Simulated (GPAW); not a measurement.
# Deformation density of SnO

SnO, tetragonal, space group P4/nmm (No. 129), with a = 3.857 Å and c = 5.004 Å. Plotted is the PBE density from GPAW (a 550 eV cutoff and 5 × 5 × 4 k-points) minus the superposed densities of free spherical atoms, in a plane that holds the shortest Sn–O distance. The geometry is the one relaxed with PBE. Red marks more electrons than in the free atoms, blue fewer; grey discs hide the 0.65 Å about each nucleus in or near the plane.

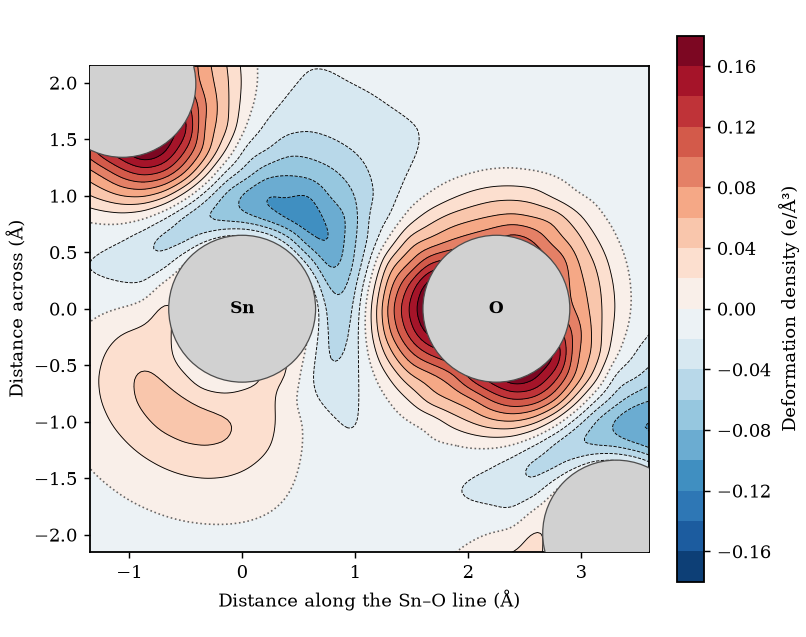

Sn and O are 2.25 Å apart. Halfway between them the deformation density is 0.013 e/Å³. Counted over the region closer to an atom than to any other, the charges are O −0.29 e and Sn +0.29 e (positive where electrons were lost). Charges counted in this way are much smaller than oxidation numbers.

Unless a measurement is named, the values are calculated.

Measured cost: 7.7 s on 4 MPI ranks of Arm Neoverse V2, shared host (GPAW, SCF and density, PBE, SnO, 4 atoms, k-mesh 5×5×4, cutoff 550 eV).
